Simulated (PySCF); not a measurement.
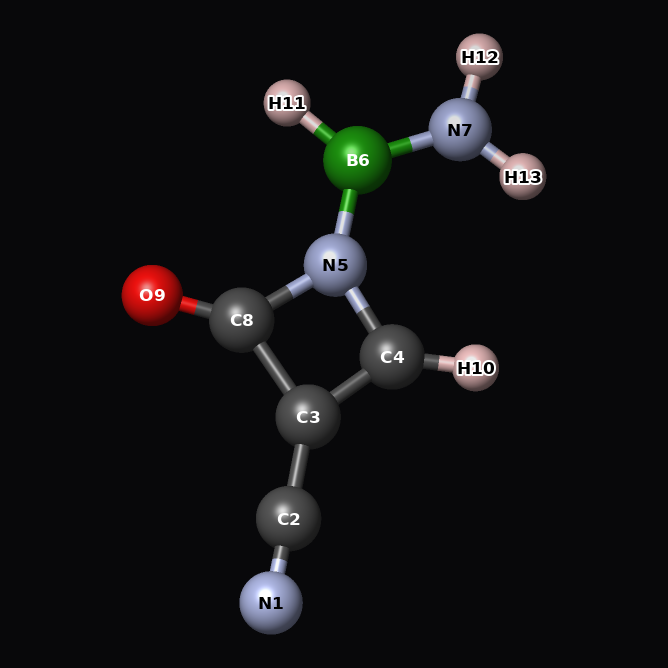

Computed geometry: GFN2-xTB optimisation. No frequency run is at hand to confirm it as a minimum. Properties computed with B3LYP/pcJ-1 indirect spin-spin coupling, non-relativistic, gas phase (PySCF 2.14.0). Isotopes: 11B, 13C, 1H, 15N, 17O.

Give the spin–spin coupling constants of these pairs, with the number of bonds between them: N5/B6, B6/N7, B6/H11, B6/C8, B6/H13, B6/H12, C3/B6.

```tsv
pair	bonds apart	J (Hz)
N5, B6	1	−29.5
B6, N7	1	−34.5
B6, H11	1	151.1
B6, C8	2	2.1
B6, H13	2	−1.2
B6, H12	2	3.6
C3, B6	3	7.1
```

The geometry is semi-empirical. Around B such bond lengths and angles can be off by a tenth of an ångström or more and by several degrees, and values that hang on the shape move with them.

The B3LYP/pcJ-1 indirect spin-spin coupling run behind this (13 atoms in its input) took 88 s of wall time on one thread of Arm Neoverse N1, with a peak memory of 1.2 GiB. The host was shared with other jobs, which can slow a run.
